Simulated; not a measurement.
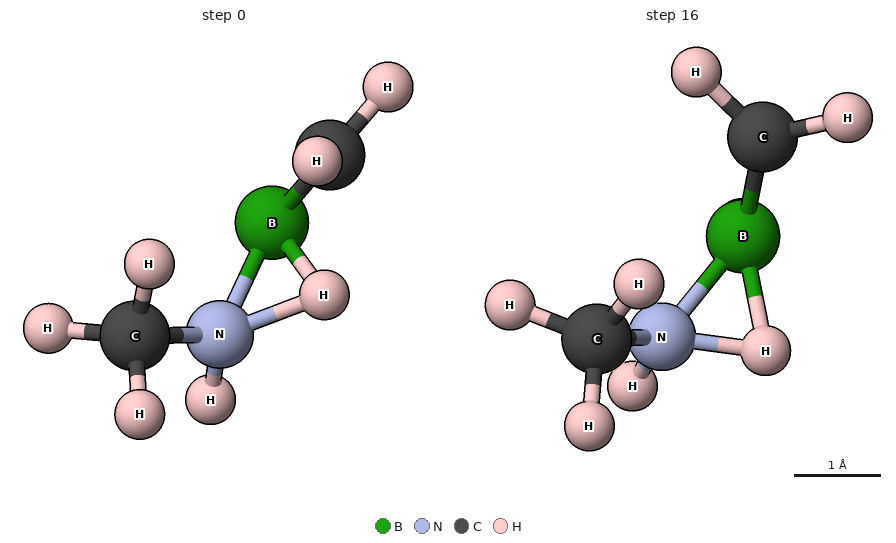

The structure of C2H8BN (multiplicity 3) before (left) and after (right) a saddle-point search, at one scale.

A ball-and-stick model, seen from a free direction.

Method: UKS PBE0-D4/def2-SVP.

Input file:
```yaml
crystal:
  periodic: [false, false, false]
  atoms:
    - {symbol: B, position_ang: [0.192900, -0.374100, 1.110400]}
    - {symbol: N, position_ang: [0.024700, 0.861400, 0.151500]}
    - {symbol: C, position_ang: [-0.834000, 0.873900, -1.011700]}
    - {symbol: C, position_ang: [0.710400, -1.534700, 0.403100]}
    - {symbol: H, position_ang: [1.090600, 0.062300, 0.210400]}
    - {symbol: H, position_ang: [0.117200, -0.170100, 2.261100]}
    - {symbol: H, position_ang: [0.078200, 1.763700, 0.600200]}
    - {symbol: H, position_ang: [-0.848300, -0.121000, -1.449800]}
    - {symbol: H, position_ang: [-0.471800, 1.581500, -1.764300]}
    - {symbol: H, position_ang: [-1.865000, 1.142500, -0.753800]}
    - {symbol: H, position_ang: [1.121500, -2.395300, 0.910500]}
    - {symbol: H, position_ang: [0.683500, -1.690100, -0.667600]}
basis:
  gaussian: {orbitals: def2-SVP}
magnetization: {spin_polarized: true, initial_magnetization: 2}
hamiltonian: {xc: pbe0, dispersion: d4}
saddle:
  max_steps: 30
  mode_guess:
    - [0.0202, -0.2160, 0.1206]
    - [0.2202, -0.1210, -0.0637]
    - [0.0525, -0.0333, -0.0119]
    - [-0.0691, -0.1402, 0.0924]
    - [-0.3527, 0.7476, -0.2990]
    - [-0.0458, 0.0094, 0.0390]
    - [0.0785, -0.0883, -0.0140]
    - [-0.0021, -0.0223, -0.0050]
    - [0.0107, -0.0068, 0.0029]
    - [0.0755, -0.0166, 0.0672]
    - [-0.0614, -0.1399, 0.0224]
    - [0.0735, 0.0274, 0.0492]
```

Command:
```bash
dft run in.yaml --threads 4 --pin off --events-out ev --progress --plain --max-ram 9574MiB
```

Q: What changed between the two?

A: The run was cut off at its time limit before the relaxation converged, so the last structure is only a point on the way. The input was poor on purpose: wrong multiplicity. H12 moves most after the best rigid fit: 1.53 Å. By element the largest moves are H 1.53 Å, B 0.32 Å, C 0.28 Å, N 0.12 Å. Some distances before and after: B1–H5 1.344 → 1.452 Å, B1–C4 1.454 → 1.563 Å, N2–H5 1.333 → 1.231 Å, B1–H6 1.171 → 1.217 Å. Among the angles between lasting bonds that change: C4–B1–H5 72.3° → 116.6°, H5–B1–H6 130.1° → 116.5°, H5–N2–H7 118.3° → 105.9°. The energy falls by 2.163 eV in 16 geometry steps. The largest force component goes from 5.7 to 0.5 eV/Å.

Timing: the run behind this (12 atoms in its input) was stopped at its time limit after 2.5 min of wall time on 4 threads of Intel Xeon at 2.5 GHz. The host was shared, so the time is rough. The program was a development build.
